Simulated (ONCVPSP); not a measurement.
# How the qcut of the s channel shapes an ONCV potential for Cr, part 3 of 3

Aim: generate and test one potential in full, then change the qcut of the s channel and see what happens to hardness, ghosts and transferability.

ONCVPSP 4.0.1; first potential PBE, non-relativistic. Earlier steps stand in the parts before.

## Step 7: Variant: qcut of the s channel (1/bohr) = 9.6

File Cr.dat:

```
# ATOM AND REFERENCE CONFIGURATION
# atsym  z   nc   nv     iexc    psfile
  Cr 24.00    3    4        4      upf
#
#   n    l    f
    1    0    2.00
    2    0    2.00
    2    1    6.00
    3    0    2.00
    3    1    6.00
    3    2    5.00
    4    0    1.00
#
# PSEUDOPOTENTIAL AND OPTIMIZATION
# lmax
    2
#
#   l,   rc,      ep,       ncon, nbas, qcut
    0    1.60    0.00    3    7    9.60
    1    1.45    0.00    5    8   11.40
    2    1.75    0.00    3    8    7.90
#
# LOCAL POTENTIAL
# lloc, lpopt,  rc(5),   dvloc0
    4    3    1.30    0.00
#
# VANDERBILT-KLEINMAN-BYLANDER PROJECTORs
# l, nproj, debl
    0    3    2.20
    1    2    1.90
    2    2    1.10
#
# MODEL CORE CHARGE
# icmod, fcfact, rcfact
    3    1.75    1.10
#
# LOG DERIVATIVE ANALYSIS
# epsh1, epsh2, depsh
   -4.00    5.00    0.02
#
# OUTPUT GRID
# rlmax, drl
    6.00    0.01
#
# TEST CONFIGURATIONS
# ncnf
    4
# nvcnf
#   n    l    f
    4
    3    0    2.00
    3    1    6.00
    3    2    5.00
    4    0    0.00
#
    4
    3    0    2.00
    3    1    6.00
    3    2    4.00
    4    0    0.00
#
    4
    3    0    2.00
    3    1    6.00
    3    2    3.00
    4    0    0.00
#
    5
    3    0    2.00
    3    1    6.00
    3    2    4.00
    4    0    1.00
    4    1    1.00
#
```

Launch:

```bash
$ oncvpspnr.x < Cr.dat > Cr.out
```

The output, Cr.out (without the consistency checks and plot data):

```text
ONCVPSP  (Optimized Norm-Conservinng Vanderbilt PSeudopotential)
scalar-relativistic version 4.0.1

[... all-electron levels as in step 2 ...]

Begin loop to  construct optimized pseudo wave functions
and semi-local pseudopoentials for all angular momenta

   Wellstate for l =  0  n =  5
     eigenvalue =   2.0562
     asymptotic potential =   2.5562
     half-point radius =  2.8956

Calculating optimized projector #   1

 for l=   0

    Fraction of norm inside rc  0.960453
    Optimizing pswf for qcut=   9.60 a_B^-1,  ecut=  46.10 Ha
    Residual kinetic energy error=  1.57D-08 Ha

    Energy error per electron        Cutoff
         Ha          eV             Ha
         0.01000     0.27211       18.04
         0.00100     0.02721       25.79
         0.00010     0.00272       31.82
         0.00001     0.00027       36.51

Calculating optimized projector #   2

 for l=   0

    Fraction of norm inside rc  0.043615
    Optimizing pswf for qcut=   9.60 a_B^-1,  ecut=  46.10 Ha
    Residual kinetic energy error=  4.16D-09 Ha

    Energy error per electron        Cutoff
         Ha          eV             Ha
         0.01000     0.27211        5.41
         0.00100     0.02721       19.70
         0.00010     0.00272       27.55
         0.00001     0.00027       33.36

Calculating optimized projector #   3

 for l=   0

    Fraction of norm inside rc  0.144182
    Optimizing pswf for qcut=   9.60 a_B^-1,  ecut=  46.10 Ha
    Residual kinetic energy error=  4.17D-08 Ha

    Energy error per electron        Cutoff
         Ha          eV             Ha
         0.01000     0.27211       17.08
         0.00100     0.02721       26.36
         0.00010     0.00272       32.66
         0.00001     0.00027       37.57

   Wellstate for l =  1  n =  4
     eigenvalue =   0.2425
     asymptotic potential =   0.7425
     half-point radius =  3.6984

Calculating optimized projector #   1

 for l=   1

    Fraction of norm inside rc  0.883733
    Optimizing pswf for qcut=  11.41 a_B^-1,  ecut=  65.10 Ha
    Residual kinetic energy error=  9.37D-08 Ha

    Energy error per electron        Cutoff
         Ha          eV             Ha
         0.01000     0.27211       19.37
         0.00100     0.02721       24.81
         0.00010     0.00272       37.37
         0.00001     0.00027       50.77

Calculating optimized projector #   2

 for l=   1

    Fraction of norm inside rc  0.058699
    Optimizing pswf for qcut=  11.41 a_B^-1,  ecut=  65.10 Ha
    Residual kinetic energy error=  2.45D-08 Ha

    Energy error per electron        Cutoff
         Ha          eV             Ha
         0.01000     0.27211       15.36
         0.00100     0.02721       21.26
         0.00010     0.00272       26.55
         0.00001     0.00027       44.40

   Wellstate for l =  2  n =  4
     eigenvalue =   0.9899
     asymptotic potential =   1.4899
     half-point radius =  3.0696

Calculating optimized projector #   1

 for l=   2

    Fraction of norm inside rc  0.711712
    Optimizing pswf for qcut=   7.90 a_B^-1,  ecut=  31.17 Ha
    Residual kinetic energy error=  2.73D-05 Ha

    Energy error per electron        Cutoff
         Ha          eV             Ha
         0.01000     0.27211       21.69
         0.00100     0.02721       25.72
         0.00010     0.00272       29.37
         0.00001     0.00027       80.09

Calculating optimized projector #   2

 for l=   2

    Fraction of norm inside rc  0.186648
    Optimizing pswf for qcut=   7.90 a_B^-1,  ecut=  31.17 Ha
    Residual kinetic energy error=  9.78D-05 Ha

    Energy error per electron        Cutoff
         Ha          eV             Ha
         0.01000     0.27211       22.89
         0.00100     0.02721       27.38
         0.00010     0.00272       31.33
         0.00001     0.00027       77.32

Construct Vanderbilt / Kleinmman-Bylander projectors

B matrix Hermiticity error, ll=   0
   1   2    2.5643E-09
   1   3   -1.4238E-08
   2   3   -3.4382E-09

  Orthonormal projector coefficients  7.8158E+00  8.9118E-01 -6.1535E-02

B matrix Hermiticity error, ll=   1
   1   2    1.4967E-09

  Orthonormal projector coefficients -1.7790E+00 -5.2945E-02

B matrix Hermiticity error, ll=   2
   1   2    5.5982E-09

  Orthonormal projector coefficients -5.0185E+00 -1.5333E+00

Model core correction analysis
  based on d2Exc/dn_idn_j

d2excae - all-electron derivatives

   -4.124406D-02   -3.794559D-02   -2.378357D-02   -1.765712D-03
   -3.794591D-02   -3.606393D-02   -2.371091D-02   -2.166078D-03
   -2.378408D-02   -2.371121D-02   -2.143460D-02   -9.695319D-03
   -1.765365D-03   -2.165332D-03   -9.691151D-03   -3.325358D-02

d2excps - pseudofunction derivatives with no core correction

   -4.717111D-02   -3.991532D-02   -2.301892D-02   -2.280730D-03
   -3.991664D-02   -3.799081D-02   -2.421492D-02   -2.341190D-03
   -2.301914D-02   -2.421511D-02   -2.295181D-02   -9.478613D-03
   -2.280613D-03   -2.340467D-03   -9.474446D-03   -3.326601D-02

rms 2nd derivative error    1.790116E-03

rmatch, rhocmatch    0.4795   23.4724

Teter function model core charge with specified parameters

d2excps - pseudofunction derivatives with core correction

   -4.251729D-02   -3.902128D-02   -2.302619D-02   -1.985286D-03
   -3.902147D-02   -3.745648D-02   -2.413510D-02   -2.287485D-03
   -2.302645D-02   -2.413530D-02   -2.291879D-02   -9.480290D-03
   -1.984966D-03   -2.286761D-03   -9.476123D-03   -3.324720D-02

rms 2nd derivative error    7.827407E-04

Pseudoatom total energy  -85.014402

Diagnostic tests using Vanderbilt-Kleinman-Bylander pseudopotentials
  1 or more projectors used as specified by nproj input data

   l    rcore       rmatch      e in        delta e   norm test  slope test

   0   1.6053159   1.6540567  -2.6647706  -0.0000012   0.9999993   0.9999990
   0   1.6053159   1.6540567  -0.1437977   0.0000004   1.0000037   0.9999994
   0   1.6053159   1.6540567   2.0562022   0.0000065   1.0000008   1.0000008

   1   1.4500896   1.4941174  -1.6574896   0.0000000   1.0000000   1.0000000
   1   1.4500896   1.4941174   0.2425104  -0.0000000   1.0000000   1.0000000

   2   1.7560230   1.8093397  -0.1100573  -0.0000559   0.9999285   0.9997345
   2   1.7560230   1.8093397   0.9899427  -0.0000447   1.0000848   1.0000848

 Testing for bound ghosts
   n   l    E NL Schr. Eq   E Basis Diag.   E Cutoff

   1   0       -2.664772       -2.664770    102.59
   2   0       -0.143797       -0.054991    102.59

   2   1       -1.657490       -1.657453    144.35

   3   2       -0.110113       -0.105493    111.69

 Testing for highly-localized positive-energy ghosts
       l    <radius>/rc     E Basis Diag.   E Cutoff

Test configuration 0

   n   l     f        eae           eps        diff
   1   0  2.0000 -214.39639632
   2   0  2.0000  -24.17335588
   2   1  6.0000  -20.54123515
   3   0  2.0000   -2.66477058   -2.66477173   -1.15D-06
   3   1  6.0000   -1.65748961   -1.65748961    0.00D+00
   3   2  5.0000   -0.11005728   -0.11011315   -5.59D-05
   4   0  1.0000   -0.14379775   -0.14379735    3.94D-07

    Total energies and differences
      AE_ref= -1.04403008D+03  AE_tst= -1.04403008D+03  dif=  0.00D+00
      PS_ref= -8.50144023D+01  PS_tst= -8.50144023D+01  dif=  9.66D-13
      PSP excitation error= -9.66D-13

Test configuration 1

   n   l     f        eae           eps        diff
   1   0  2.0000 -214.65422355
   2   0  2.0000  -24.42176056
   2   1  6.0000  -20.79048061
   3   0  2.0000   -2.92106962   -2.92157240   -5.03D-04
   3   1  6.0000   -1.91505731   -1.91510351   -4.62D-05
   3   2  5.0000   -0.36500428   -0.36557480   -5.71D-04

    Total energies and differences
      AE_ref= -1.04403008D+03  AE_tst= -1.04378095D+03  dif=  2.49D-01
      PS_ref= -8.50144023D+01  PS_tst= -8.47654873D+01  dif=  2.49D-01
      PSP excitation error=  2.14D-04

Test configuration 2

   n   l     f        eae           eps        diff
   1   0  2.0000 -215.18243194
   2   0  2.0000  -24.96574695
   2   1  6.0000  -21.33286502
   3   0  2.0000   -3.44390464   -3.44288311    1.02D-03
   3   1  6.0000   -2.43165644   -2.43083294    8.24D-04
   3   2  4.0000   -0.84524280   -0.84329653    1.95D-03

    Total energies and differences
      AE_ref= -1.04403008D+03  AE_tst= -1.04318732D+03  dif=  8.43D-01
      PS_ref= -8.50144023D+01  PS_tst= -8.41719255D+01  dif=  8.42D-01
      PSP excitation error=  2.83D-04

Test configuration 3

psatom: WARNING lschvkbb convergence error n,l,iter=   3   2   3
ea(ii),et,emin,emax -1.101131E-01 -1.211245E-01 -1.211245E-01 -1.211245E-01
run_config: WARNING for fully non-local PS atom, stg. 1
 WARNING no output for configuration 4

Test configuration 4

   n   l     f        eae           eps        diff
   1   0  2.0000 -214.59942425
   2   0  2.0000  -24.39525449
   2   1  6.0000  -20.76119822
   3   0  2.0000   -2.86977888   -2.86709070    2.69D-03
   3   1  6.0000   -1.85742995   -1.85562021    1.81D-03
   3   2  4.0000   -0.28010758   -0.27719360    2.91D-03
   4   0  1.0000   -0.21042211   -0.21081336   -3.91D-04
   4   1  1.0000   -0.07774096   -0.07785409   -1.13D-04

    Total energies and differences
      AE_ref= -1.04403008D+03  AE_tst= -1.04389642D+03  dif=  1.34D-01
      PS_ref= -8.50144023D+01  PS_tst= -8.48817485D+01  dif=  1.33D-01
      PSP excitation error=  1.00D-03
```

The banner says scalar-relativistic, but this is the non-relativistic program.

It took 7 s on 1 thread, shared host.

1 test gave no usable energy difference (3s2 3p6 3d3 4s0).

The tests as a table, with energies relative to 3s2 3p6 3d5 4s1.

| valence configuration | charge | ΔE all-electron (eV) | error AE − PS (meV) |
| --- | --- | --- | --- |
| 3s2 3p6 3d5 4s0 | +1 | 6.779 | +5.8 |
| 3s2 3p6 3d4 4s0 | +2 | 22.933 | +7.7 |
| 3s2 3p6 3d4 4s1 4p1 | 0 | 3.637 | +27 |

With this change the loose cutoff stays at 26 Ha, the largest error in the tests that it solved is +27 meV (3s2 3p6 3d4 4s1 4p1) and there is no bound ghost.

## Step 8: All runs side by side

The summary covers parts 1 to 3.

Cutoffs, loose and tight: the cutoffs (Ha) at which the residual kinetic energy of the hardest occupied pseudo-wave falls to 1 and 0.1 mHa per electron; empty and scattering waves don't count. The number of plane waves in a given cell goes as the cutoff to the power 3/2; it is given for the loose cutoff, relative to the first potential. Test errors are all-electron less pseudo. The phase difference is the largest within 0.5 Ha of zero, over the channels with partial waves.

| qcut of the s channel (1/bohr) | outcome | cutoff, loose | cutoff, tight | plane waves, relative | bound ghosts | largest test error (meV) | phase difference near zero (rad) | swept channel's first wave, loose cutoff |
| --- | --- | --- | --- | --- | --- | --- | --- | --- |
| 6.5 (first) | generated | 26 Ha | 37 Ha | 1.00 | none | +27 (1 test unsolved) | 0.000 | 9.3 Ha |
| 8.6 | generated | 26 Ha | 37 Ha | 1.00 | none | +27 (1 test unsolved) | 0.000 | 21 Ha |
| 9.6 | generated | 26 Ha | 37 Ha | 1.00 | none | +27 (1 test unsolved) | 0.000 | 26 Ha |

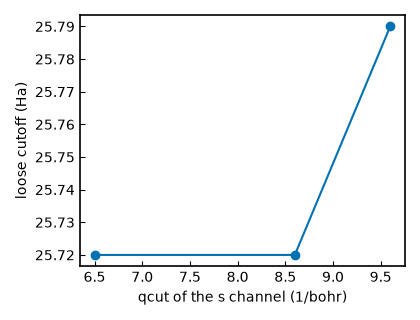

The series at a glance.

In words: The loose cutoff is 26 Ha at 6.5, 26 Ha at 8.6 and 26 Ha at 9.6. The cutoff of the swept channel's first wave is 9.3 Ha at 6.5, 21 Ha at 8.6 and 26 Ha at 9.6.

The first potential by itself. By total energies transferability is fair where solved: the largest error is 27 meV on 3.6 eV, for 3s2 3p6 3d4 4s1 4p1. Of the tests 1 gave no usable energy difference, which is a warning in itself. It counts as of middling hardness, with 26 Ha needed at the looser tolerance.
